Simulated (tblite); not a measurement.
Energy and gradient calculation, with input and output: CH$_{3}$ClOZn

System: CH$_{3}$ClOZn.
Method: GFN2-xTB, R-SCC (tblite 0.8.0).

The geometry comes from this level: PBE0-D4/def2-TZVP.

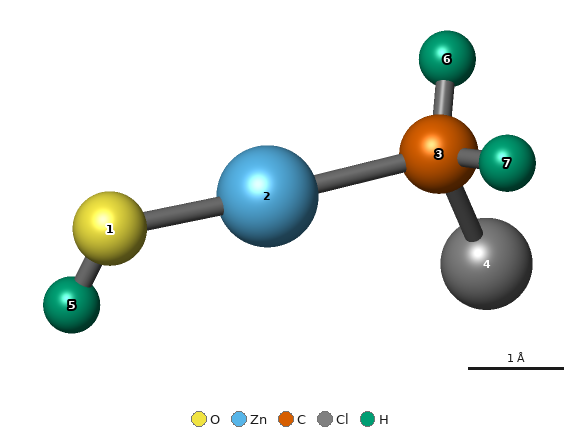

*The structure (ball-and-stick view, seen at a tilt; atoms are numbered from 1 in the order of the input). Sticks mark near contacts.*

**Input (calc.py)**
```python
import json
import numpy as np
from tblite.interface import Calculator

symbols = ["O", "Zn", "C", "Cl", "H", "H", "H"]
numbers = np.array([8, 30, 6, 17, 1, 1, 1])
positions = np.array([  # bohr
    [-1.801287, 4.046282, -1.748564],
    [-0.349410, 1.321108, -0.448621],
    [1.369485, -1.563748, 0.984925],
    [-0.556524, -4.308009, 0.436527],
    [-3.495615, 3.854285, -2.358000],
    [3.197039, -1.932245, 0.113573],
    [1.636314, -1.417673, 3.020349],
])

calculator = Calculator("GFN2-xTB", numbers, positions, charge=0, uhf=0)
calculator.set("verbosity", 0)
calculator.set("accuracy", 0.1)
result = calculator.singlepoint()

print(f"total energy: {result.get('energy'):.8f} Eh")
eps = np.atleast_2d(result.get("orbital-energies")) * 27.211386
occ = np.atleast_2d(result.get("orbital-occupations"))
filled = occ.sum(axis=0) if eps.shape[0] == 1 else occ[0]
homo = np.nonzero(filled > 0.5)[0].max()
print(f"HOMO {eps[0, homo]:.4f} eV")
if homo + 1 < eps.shape[1]:
    print(f"LUMO {eps[0, homo + 1]:.4f} eV, gap {eps[0, homo + 1] - eps[0, homo]:.4f} eV")
mu = result.get("dipole") * 2.541746
print(f"dipole: {np.linalg.norm(mu):.4f} D, components " + " ".join(f"{c:.4f}" for c in mu))
q = result.get("charges")
g = result.get("gradient")
print("atom     charge      dE/dx        dE/dy        dE/dz   (Eh/bohr)")
for i, s in enumerate(symbols):
    print(f"{s:<2}{i + 1:<3} {q[i]:9.4f} {g[i, 0]:12.7f} {g[i, 1]:12.7f} {g[i, 2]:12.7f}")
print(f"gradient norm {np.linalg.norm(g):.6f} Eh/bohr")
out = {k: np.asarray(result.get(k)).tolist() for k in ("energy", "gradient", "charges", "dipole", "orbital-energies", "orbital-occupations")}
out.update(symbols=symbols, positions=(positions * 0.529177210903).tolist())
json.dump(out, open("results.json", "w"))
```

Machine: 1 thread of Intel Xeon @ 2.50GHz (Skylake/Cascade Lake), 189 GiB of memory available, shared host.

Run as:
```bash
python calc.py
```

**Output**
```
total energy: -12.79614943 Eh
HOMO -11.0398 eV
LUMO -6.7622 eV, gap 4.2776 eV
dipole: 1.0880 D, components 0.3492 -0.8270 0.6147
atom     charge      dE/dx        dE/dy        dE/dz   (Eh/bohr)
O 1     -0.5590    0.0011838    0.0094179   -0.0018886
Zn2      0.3300    0.0088075   -0.0176488    0.0078501
C 3     -0.0639   -0.0085937    0.0105536   -0.0063584
Cl4     -0.1744   -0.0026932   -0.0037358   -0.0008351
H 5      0.3022   -0.0012912   -0.0038955    0.0006289
H 6      0.0825    0.0020918    0.0023757   -0.0013377
H 7      0.0825    0.0004950    0.0029329    0.0019408
gradient norm 0.028872 Eh/bohr
```

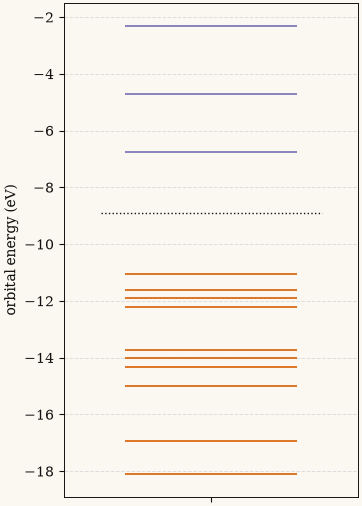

*Orbital energies near the frontier; the dotted line parts filled from empty levels, and levels within 0.02 eV of each other stand side by side.*

Highest filled −11.04 eV, lowest empty −6.76 eV, 4.28 eV apart.

**Summary**

```tsv
quantity	value
outcome	converged
total energy	−12.796149 hartree
basis functions	24
largest force	1.092 eV/Å
HOMO	−11.04 eV
LUMO	−6.76 eV
dipole moment	1.09 D
peak memory	0.068 GiB
```

Time and hardware: the tblite run behind this (7 atoms in its input) took 0.35 s of wall time on one thread of Intel Xeon at 2.5 GHz (Skylake/Cascade Lake). The machine was shared, so the time is rough.
